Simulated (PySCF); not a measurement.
Input file:

```
{"job": {"kind": "nmr", "xc": "PBE0", "basis": "pcSseg-1"}, "charge": 0, "multiplicity": 1}
C     -2.337287     1.260906    -0.790103
C     -2.321853     0.806284     0.633106
C     -1.964170    -0.387550     1.085420
C     -1.478339    -1.546646     0.281202
Si     0.434840    -1.638318     0.249624
C      1.155949    -0.024417    -0.463033
O      2.557653    -0.195093    -0.451018
Si     3.711901     0.828020    -0.938794
H     -1.962931     0.498518    -1.465737
H     -1.721129     2.152974    -0.900912
H     -3.352825     1.525427    -1.086680
H     -2.654016     1.554640     1.341962
H     -1.995655    -0.565208     2.152609
H     -1.863009    -1.499005    -0.736798
H     -1.857691    -2.468944     0.720388
H      0.960452    -1.814654     1.607044
H      0.855558    -2.756028    -0.603584
H      0.825642     0.177127    -1.487030
H      0.888088     0.852790     0.134236
H      3.542844     1.186559    -2.352134
H      3.688298     2.072249    -0.161259
H      4.877272    -0.000245    -0.682401
```

Launched as:

```sh
OMP_NUM_THREADS=1 python probes_run.py task.json out
```

Geometry: GFN2-xTB.

Level of theory: PySCF, PBE0/pcSseg-1, SCF density, gas phase, non-relativistic.

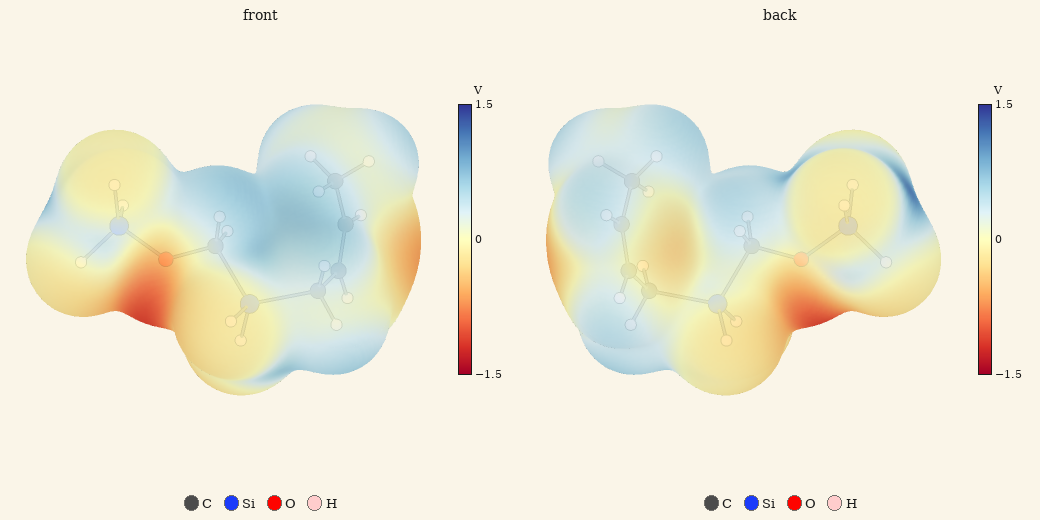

C₅H₁₄OSi₂ (SMILES C/C=C\C[SiH2]CO[SiH3]). The molecular electrostatic potential painted on the density surface at 0.001 e/bohr³, seen from the front and from behind; red is negative and blue positive.

> Describe the electrostatic potential map.

The most negative region (about −1.1 V) lies over O7, the most positive (about +1.0 V) over Si8. O7 is a likely acceptor of a hydrogen bond.

Cost: the PBE0/pcSseg-1 NMR shielding run behind this (22 atoms in its input) needed 59 s of wall time on one thread of Arm Neoverse V1, with a peak memory of 1 GiB. The host was shared with other jobs.
